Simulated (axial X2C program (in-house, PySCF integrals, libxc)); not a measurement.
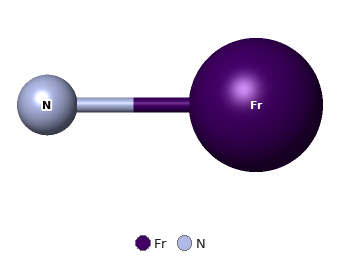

Fig. 1: The molecule at the reference distance of 2.789 Å.

FrN: relativistic diatomic calculation

- system: FrN, single determinant with M_S = 1 and |Λ| = 0.
- method: BP86, spin-free X2C-1e, Fr dyall-cv3z, N dyall-av3z (cores contracted) (axial X2C program (in-house, PySCF integrals, libxc))

### Key numbers

- outcome: converged
- bond length rₑ: 2.821 Å
- ωₑ: 246.4 cm⁻¹
- energy at the minimum: −24323.00059 hartree
- depth below the fragments: 1.40 eV
- largest ⟨S²⟩ along the curve: 2.24
- hardware: 1 thread of Arm Neoverse V1, 24 GiB of memory available, shared host
- wall time: 4.6 s

### Input file
```
{"zs": [87, 7], "q": 0, "bas": ["dyall-cv3z", "dyall-av3z"], "levels": ["PBE0", "HF", "BP86"], "cc": true, "r0": 2.78, "thr": -2.0, "nmax": 90, "npts": 10, "nst": 2, "ntry": 6}
```

The line is the task of a batch: nuclear charges, charge, bases, the levels to run, a first guess of the distance and further settings. This report covers BP86 without spin-orbit coupling. The log is that of the reference distance 2.789 Å.

The run was one of a batch that the task file lists, launched with:
```bash
python <driver script> task.json out
```

### Output
```
spin-free X2C-1e  BP86
basis functions 238  fitting functions 1216  grid points 5085
iter        total energy     max residual
   1     -24322.995014021     1.89e-01
   2     -24322.989480902     2.02e-02
   3     -24322.936439431     5.52e-02
   4     -24322.996501929     1.20e-02
   5     -24323.000400029     2.18e-03
   6     -24323.000523579     3.09e-04
   7     -24323.000526305     8.56e-05
   8     -24323.000526507     1.93e-05
   9     -24323.000526519     1.74e-05
  10     -24323.000526521     1.21e-05
  11     -24323.000526525     3.62e-06
  12     -24323.000526525     7.45e-07
converged
one-electron -33361.91379457  Coulomb 9371.91952467  exact exchange 0.00000000  xc functional -448.55624639  nuclear repulsion 115.54998976
```

### The points of the curve

```tsv
R (Å)	E (hartree)	dipole (D; origin at the first atom, positive when the second is positive)	highest filled (eV)	lowest empty (eV)
2.426	−24322.986722	−5.38	−2.74	−2.32
2.538	−24322.994403	−5.86	−2.71	−2.11
2.622	−24322.997825	−6.18	−2.69	−1.98
2.705	−24322.999744	−6.45	−2.67	−1.88
2.789	−24323.000527	−6.68	−2.67	−1.80
2.887	−24323.000373	−6.91	−2.66	−1.73
2.984	−24322.999406	−7.09	−2.66	−1.75
3.110	−24322.997386	−7.26	−2.68	−1.83
3.263	−24322.994260	−7.40	−2.69	−1.92
3.486	−24322.989283	−7.51	−2.73	−2.03
```

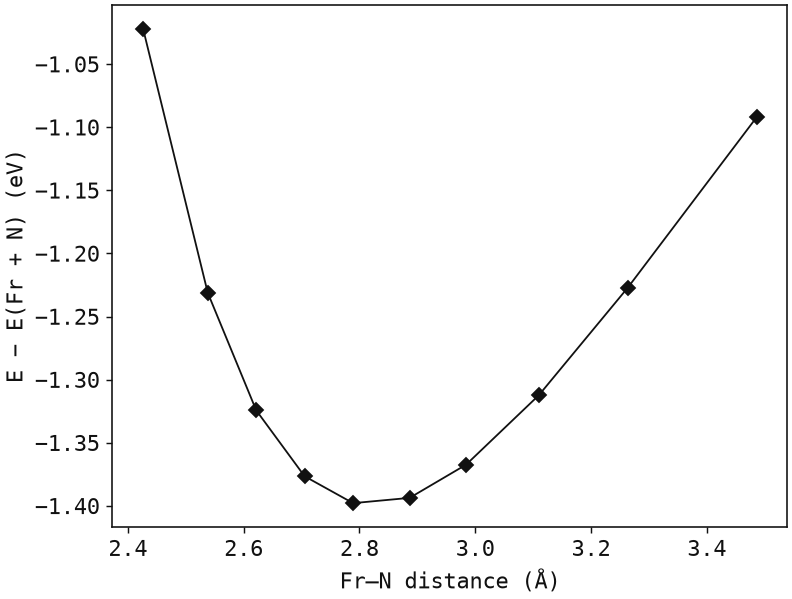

Fig. 2: Energy at 10 bond lengths, for one set of occupations held fixed; the line joins the points. A polynomial of degree 6 through 9 points gives rₑ = 2.821 Å, ωₑ = 246.4 cm⁻¹, ωₑxₑ = 1.9 cm⁻¹ and Bₑ = 0.1607 cm⁻¹. The minimum lies 1.40 eV below Fr + N, each computed as one determinant at the same level.

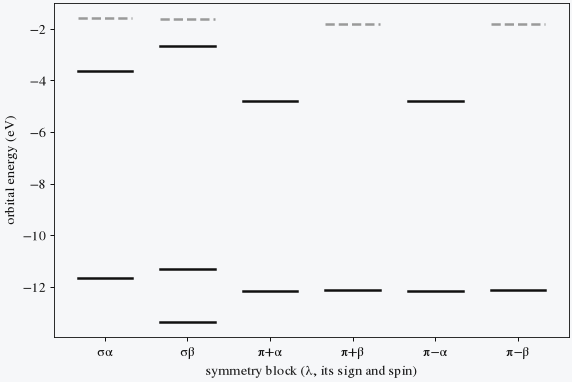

Fig. 3: Orbital energies near the frontier at 2.79 Å, filled (solid) and empty (dashed); a label such as π−α means λ = −1 and α spin. The highest filled orbital (σβ; 76 % N p, 13 % Fr s) lies at −2.67 eV, the lowest empty one (π−β; 85 % N p, 12 % Fr d) at −1.80 eV.
